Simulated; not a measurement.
# AlSiH4 (doublet): trial inputs and their diagnosis at distance Al1–H4 along a hydrogen transfer = 2.160 Å

1 input is run for AlSiH4 (doublet) as typed; the log has to tell whether the result can be used and what must change.

Method: the settings change from run to run; program: unnamed code, Gaussian basis.

## 1. The geometry

The geometry derives from fragments relaxed apart (PBE0/def2-TZVP) and kept rigid, so it is no stationary point. A hydrogen atom is moved between rigid fragments.

6 atoms, charge 0, spin multiplicity 2.

Atoms are counted from 1 here; the program's logs count them from 0.

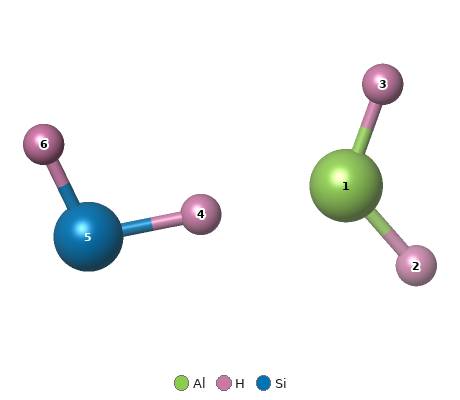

The structure; aluminium green, hydrogen pink, silicon blue; atoms are numbered from 1 in the order of the file.

## 2. Input 1

Input file in.yaml:

```yaml
crystal:
  periodic: [false, false, false]
  atoms:
    - {symbol: Al, position_ang: [-1.902004, 0.025233, 0.000000]}
    - {symbol: H, position_ang: [-2.694928, 1.398618, 0.000000]}
    - {symbol: H, position_ang: [-2.694928, -1.348151, 0.000000]}
    - {symbol: H, position_ang: [0.257996, 0.025233, 0.000000]}
    - {symbol: Si, position_ang: [1.927996, 0.025233, 0.000000]}
    - {symbol: H, position_ang: [2.324430, -1.454280, 0.000000]}
basis:
  gaussian: {orbitals: def2-SVP}
magnetization: {spin_polarized: false, initial_magnetization: 1}
correlation: {active_space: {window: {electrons: 3, orbitals: 3}, states: [{multiplicity: 2, weights: [1, 1]}], root: 5}}
```

The run is started by

```sh
$ dft run in.yaml --threads 1 --pin off --events-out ev --progress --plain --max-ram 2393MiB
```

The log of the run:

```text
Error: the active space averages no state 5, counted from zero
```

Wall time 0.03 s (1 thread of Arm Neoverse V1, shared host).

**Diagnosis.** The run was refused. The root asked for lies beyond the states averaged. Cure: average more states or name a lower root.

## 3. Summary

| input | level | ended | cause | time |
| --- | --- | --- | --- | --- |
| 1 | CASSCF(3,3)/def2-SVP | refused | the root asked for lies beyond the states averaged | 0.03 s |

1 refused.
